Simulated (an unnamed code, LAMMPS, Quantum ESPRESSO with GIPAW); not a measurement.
# What 39K and 73Ge NMR sees in a model thiogermanate glass

The model is a thiogermanate glass of 27 atoms, Ge7K4S16, relaxed by DFT.

```xyz
27
Lattice="8.5748 0.7177 0.3386 0.7177 8.8212 0.0906 0.3386 0.0906 9.0251" Properties=species:S:1:pos:R:3 pbc="T T T"
Ge    3.5264    5.7876    3.8849
Ge    2.3787    3.8365    1.6282
Ge    1.0517    3.0627    7.6579
Ge    6.7184    2.1551    3.4670
Ge    8.8211    8.4566    5.7274
Ge    7.1094    5.3775    4.9374
Ge    4.0350    0.8927    2.7165
K     5.3870    2.8275    8.0130
K     1.9498    8.2996    8.7981
K     5.0661    8.2378    6.3019
K     7.0238    6.3587    0.7387
S     7.4715    7.4776    4.1640
S     2.2040    1.6004    1.5730
S     4.7298    2.0256    4.5746
S     4.9287    5.2178    5.5890
S     2.0966    4.8911    8.7078
S     7.9617    2.8333    0.4574
S     4.4905    4.3806    1.9637
S     4.3810    7.4510    2.5124
S     8.5471    1.6011    4.6000
S     1.6118    4.6424    3.5742
S     7.4593    4.2774    2.9911
S     2.4401    1.8257    6.6157
S     6.0252    1.0161    1.6145
S     7.7534    4.7883    6.9979
S     7.7950    8.7309    7.6181
S     2.2902    6.8786    5.7174
```

Atoms are numbered through the whole cell, in this order.

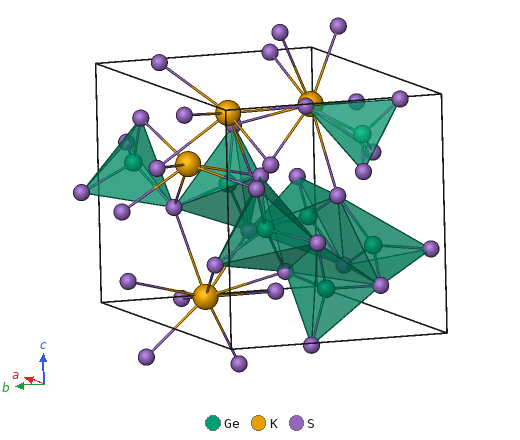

The relaxed model (germanium teal, potassium orange, sulfur purple). Some periodic images of atoms are drawn too.

```csv
atom,surroundings,further,mean bond (Å),bridge angle (°)
Ge1,Ge[5],next 4 Ge (a shared edge),2.377,108
Ge2,Ge[4],next 3 Ge (a shared edge),2.237,95
Ge3,Ge[4],next 2 Ge,2.251,119
Ge4,Ge[4],next 3 Ge (a shared edge),2.270,94
Ge5,Ge[4],next 3 Ge,2.241,111
Ge6,Ge[4],next 4 Ge,2.262,114
Ge7,Ge[4],next 3 Ge (a shared edge),2.287,101
K8,K[9],-,3.447,-
K9,K[7],-,3.367,-
K10,K[7],-,3.252,-
K11,K[9],-,3.413,-
```

**Question.** What NMR parameters does DFT with PBE give for these sites (GIPAW shieldings, PAW field gradients)?

σ_iso holds no macroscopic shape term. C_Q is for 39K and 73Ge.

```csv
atom,σ_iso (ppm),span (ppm),C_Q (MHz),η_Q
Ge1,1330,638,29.6,0.60
Ge2,1191,312,-12.92,0.36
Ge3,1149,570,59.3,0.55
Ge4,1167,456,23.2,0.31
Ge5,1151,327,27.6,0.61
Ge6,1204,151,19.97,0.98
Ge7,1197,404,15.50,0.93
K8,1197.2,30.1,-2.25,0.45
K9,1185.9,36.4,2.32,0.57
K10,1134.6,89.7,3.74,0.48
K11,1179.1,52.0,-2.72,1.00
```

Higher coordination shields Ge: the mean shift (read from the shieldings) drops by 153 ppm for each further neighbour, judged on single atoms in some classes. A cell this small, quenched at 100 K/ps, samples local units but gives no reliable shares of them. Strain and the lack of motion tend to raise the couplings of tetrahedral and modifier sites above measured ones. The network was inherited from an oxide model and only relaxed after the swap, so homopolar bonds and edge-sharing tetrahedra are likely too rare. The k mesh (2×2×2, shifted) is coarse and was not converged for this cell.

Source: calculation with the unnamed code and Quantum ESPRESSO with GIPAW.

Wall times in the study that this comes from, which may hold more runs than are used here (PBE, K4Ge7S16, 27 atoms, k-mesh 2×2×2), on shared hosts:

| program | run | cutoff | hardware | wall time |
| --- | --- | --- | --- | --- |
| unnamed code | SCF and fields at the nuclei | 420 eV | 4 threads of Arm Neoverse V2 | 20 s |

Each time is that of one step. Some steps read the files of earlier runs, which need not all be listed here.

[Logs are printed without paths, hosts, clocks, repeated set-up lines and the standing remarks that a program may print on its own settings, such as how far it seeks lower states.]

[Hosts, paths, dates, database ids (printed as entryN), source tags and the programs' standing remarks are cut or masked in the printed files.]

[Where a shifted k mesh is named, it is that of the shielding runs; field gradients and relaxations by the unnamed code can have run on the unshifted mesh.]

[This study's Quantum ESPRESSO runs used a patched development version (8.0dev).]
